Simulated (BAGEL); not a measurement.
# PBE0/6-31G(d) (density fitting with qzvpp-jkfit, spherical functions) run of C2H3BFP (SMILES C#CB(F)P)

Aim: the energy change on altering one bond length of C2H3BFP at PBE0/6-31G* (density fitting with qzvpp-jkfit, spherical functions), from 2 runs. 

The calculation is run with BAGEL 1.2.2.

1 further run of the same task is left out (set aside as unsound or not needed).

## 1. The system as given

C2H3BFP has 8 atoms, charge 0, and is taken as a singlet. As SMILES, `C#CB(F)P`. The shape is that of a GFN2-xTB optimisation. This is one conformer, not always the lowest.

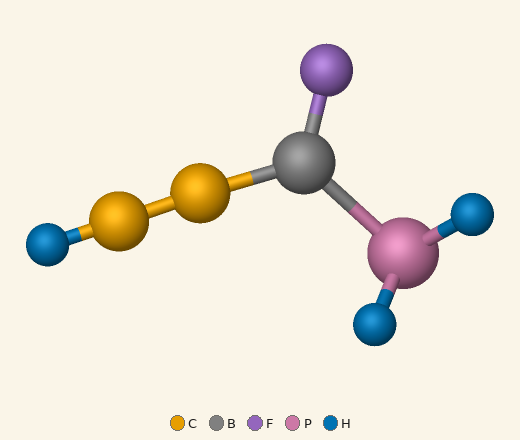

Viewed from a chosen angle; carbon amber, boron grey, fluorine purple, phosphorus pink, hydrogen blue.

## 2. A single-point energy at PBE0/6-31G(d) (density fitting with qzvpp-jkfit, spherical functions)

input.json reads:

```json
{ "bagel" : [

{
  "title" : "molecule",
  "basis" : "6-31gs.json",
  "df_basis" : "qzvpp-jkfit",
  "angstrom" : true,
  "geometry" : [
    { "atom" : "C", "xyz" : [       0.458610,      -0.012650,       2.212220 ] },
    { "atom" : "C", "xyz" : [       0.160220,       0.312990,       1.091070 ] },
    { "atom" : "B", "xyz" : [      -0.204710,       0.651160,      -0.336690 ] },
    { "atom" : "F", "xyz" : [      -0.172500,       1.910760,      -0.741070 ] },
    { "atom" : "P", "xyz" : [      -0.853080,      -0.666640,      -1.555670 ] },
    { "atom" : "H", "xyz" : [       0.715580,      -0.279800,       3.197190 ] },
    { "atom" : "H", "xyz" : [      -0.130040,      -0.239190,      -2.655260 ] },
    { "atom" : "H", "xyz" : [       0.025920,      -1.676630,      -1.211790 ] }
  ]
},

{ "title" : "ks", "xc_func" : "pbe0" },

{ "title" : "print", "file" : "orbitals.molden", "orbitals" : true }

]}
```

The basis set 6-31G* is read from a file made from the Basis Set Exchange's data (not shown).

Command:

```sh
BAGEL_NUM_THREADS=1 BAGEL input.json > input.out
```

Standard output:

```text
* using 1 threads per process

  ===============================================================
  ===============================================================

  *** Geometry ***

  { "atom" : "C", "xyz" : [      0.866647,     -0.023905,      4.180490 ] },
  { "atom" : "C", "xyz" : [      0.302772,      0.591465,      2.061823 ] },
  { "atom" : "B", "xyz" : [     -0.386846,      1.230514,     -0.636252 ] },
  { "atom" : "F", "xyz" : [     -0.325978,      3.610813,     -1.400419 ] },
  { "atom" : "P", "xyz" : [     -1.612088,     -1.259767,     -2.939790 ] },
  { "atom" : "H", "xyz" : [      1.352250,     -0.528745,      6.041813 ] },
  { "atom" : "H", "xyz" : [     -0.245740,     -0.452004,     -5.017714 ] },
  { "atom" : "H", "xyz" : [      0.048982,     -3.168372,     -2.289951 ] },

  Number of auxiliary basis functions:      484

  Since a DF basis is specified, we compute 2- and 3-index integrals:
    o Being stored without compression. Storage requirement is 0.025 GB

  Number of basis functions:       80
  Number of electrons      :       44

    * METHOD: MOLECULE                             0.23

  *** Kohn-Sham DFT ***

    * Removing 14162 points whose weight is below 1.00e-10
    * Grid points: 105086

  === Nuclear Repulsion ===
   171.9925015184

       - DIIS with orbital gradients will be used.

  === KS iteration (pbe0 / 6-31gs.json) ===
      0       -510.75605099          0.15359073           0.33
      1       -448.03573192          0.18878828           0.32
      2       -449.48972905          0.19264633           0.32
      3       -527.18227322          0.10466378           0.32
      4       -527.67755252          0.12408570           0.32
      5       -542.85818037          0.03641765           0.32
      6       -543.40899435          0.02306148           0.32
      7       -543.35041510          0.02484690           0.33
      8       -543.60327738          0.00986049           0.32
      9       -543.65886590          0.00343089           0.32
     10       -543.66431321          0.00070409           0.32
     11       -543.66450737          0.00020963           0.32
     12       -543.66452291          0.00008355           0.32
     13       -543.66452669          0.00001540           0.32
     14       -543.66452681          0.00000964           0.32
     15       -543.66452684          0.00000658           0.32
     16       -543.66452685          0.00000176           0.32
     17       -543.66452685          0.00000076           0.32
     18       -543.66452685          0.00000038           0.32
     19       -543.66452685          0.00000012           0.32
     20       -543.66452685          0.00000007           0.32
     21       -543.66452685          0.00000006           0.32
     22       -543.66452685          0.00000001           0.32
     23       -543.66452685          0.00000001           0.32
    * SCF iteration converged.

    * Permanent dipole moment:
           (   -0.463343,     0.333525,    -0.418623) a.u.

    * METHOD: KS                                   8.16

    * METHOD: PRINT                                0.01

  ===============================================================
```

Run time: 8.7 s. Hardware: 1 thread of Arm Neoverse V2, shared host; peak memory 0.41 GiB.

## 3. The distorted shape, same level

input.json reads:

```json
{ "bagel": [

{
  "title": "molecule",
  "basis": "6-31gs.json",
  "df_basis": "qzvpp-jkfit",
  "angstrom": true,
  "geometry": [
    { "atom": "C", "xyz": [       0.548123,      -0.110338,       2.548550 ] },
    { "atom": "C", "xyz": [       0.160220,       0.312990,       1.091070 ] },
    { "atom": "B", "xyz": [      -0.204710,       0.651160,      -0.336690 ] },
    { "atom": "F", "xyz": [      -0.172500,       1.910760,      -0.741070 ] },
    { "atom": "P", "xyz": [      -0.853080,      -0.666640,      -1.555670 ] },
    { "atom": "H", "xyz": [       0.805093,      -0.377488,       3.533520 ] },
    { "atom": "H", "xyz": [      -0.130040,      -0.239190,      -2.655260 ] },
    { "atom": "H", "xyz": [       0.025920,      -1.676630,      -1.211790 ] }
  ]
},

{ "title": "ks", "xc_func": "pbe0", "charge": 0 },

{ "title": "print", "file": "orbitals.molden", "orbitals": true }

]}
```

The basis set 6-31G* is read from a file made from the Basis Set Exchange's data (not shown).

Command:

```sh
BAGEL_NUM_THREADS=1 BAGEL input.json > input.out
```

Standard output:

```text
* using 1 threads per process

  ===============================================================
  ===============================================================

  *** Geometry ***

  { "atom" : "C", "xyz" : [      1.035802,     -0.208509,      4.816062 ] },
  { "atom" : "C", "xyz" : [      0.302772,      0.591465,      2.061823 ] },
  { "atom" : "B", "xyz" : [     -0.386846,      1.230514,     -0.636252 ] },
  { "atom" : "F", "xyz" : [     -0.325978,      3.610813,     -1.400419 ] },
  { "atom" : "P", "xyz" : [     -1.612088,     -1.259767,     -2.939790 ] },
  { "atom" : "H", "xyz" : [      1.521405,     -0.713349,      6.677385 ] },
  { "atom" : "H", "xyz" : [     -0.245740,     -0.452004,     -5.017714 ] },
  { "atom" : "H", "xyz" : [      0.048982,     -3.168372,     -2.289951 ] },

  Number of auxiliary basis functions:      484

  Since a DF basis is specified, we compute 2- and 3-index integrals:
    o Being stored without compression. Storage requirement is 0.025 GB

  Number of basis functions:       80
  Number of electrons      :       44

    * METHOD: MOLECULE                             0.23

  *** Kohn-Sham DFT ***

    * Removing 13746 points whose weight is below 1.00e-10
    * Grid points: 105502

  === Nuclear Repulsion ===
   165.5256755341

       - DIIS with orbital gradients will be used.

  === KS iteration (pbe0 / 6-31gs.json) ===
      0       -504.85072644          0.12119405           0.34
      1       -440.23185225          0.20267792           0.32
      2       -453.30444393          0.19721551           0.33
      3       -528.73344262          0.11383869           0.33
      4       -530.01288150          0.11315559           0.33
      5       -542.06057858          0.05150848           0.32
      6       -541.83380107          0.05295064           0.33
      7       -543.44314078          0.01407691           0.33
      8       -543.51806473          0.00504262           0.33
      9       -543.53105848          0.00232714           0.33
     10       -543.53246208          0.00164588           0.33
     11       -543.53337631          0.00063476           0.33
     12       -543.53355024          0.00004107           0.32
     13       -543.53355110          0.00001511           0.32
     14       -543.53355123          0.00000554           0.32
     15       -543.53355125          0.00000267           0.32
     16       -543.53355126          0.00000366           0.32
     17       -543.53355126          0.00000170           0.32
     18       -543.53355126          0.00000054           0.33
     19       -543.53355126          0.00000025           0.33
     20       -543.53355126          0.00000011           0.33
     21       -543.53355126          0.00000005           0.33
     22       -543.53355126          0.00000004           0.33
     23       -543.53355126          0.00000004           0.32
     24       -543.53355126          0.00000001           0.32
    * SCF iteration converged.

    * Permanent dipole moment:
           (   -0.474286,     0.390355,    -0.484106) a.u.

    * METHOD: KS                                   8.60

    * METHOD: PRINT                                0.01

  ===============================================================
```

Run time: 9 s. Hardware: 1 thread of Arm Neoverse V2, shared host; peak memory 0.41 GiB.

## 4. Results

Level: PBE0/6-31G* (density fitting with qzvpp-jkfit, spherical functions).

| quantity | value |
| --- | --- |
| first shape: total energy | -543.66453 Eh |
| first shape: dipole moment | 1.80 D |
| first shape: HOMO energy | -7.43 eV |
| first shape: LUMO energy | -1.52 eV |
| first shape: HOMO–LUMO gap | 5.91 eV |
| distorted shape: total energy | -543.53355 Eh |
| distorted shape: dipole moment | 1.99 D |
| distorted shape: HOMO energy | -7.07 eV |
| distorted shape: LUMO energy | -2.60 eV |
| distorted shape: HOMO–LUMO gap | 4.48 eV |
| energy change with the C1–C2 bond stretched from 1.205 to 1.567 Å | 3.564 eV |

**Reading.** With the C1–C2 bond stretched from 1.205 to 1.567 Å the energy rises by 3.56 eV (344 kJ/mol). The first shape isn't relaxed at this level, so the change isn't measured from a minimum.
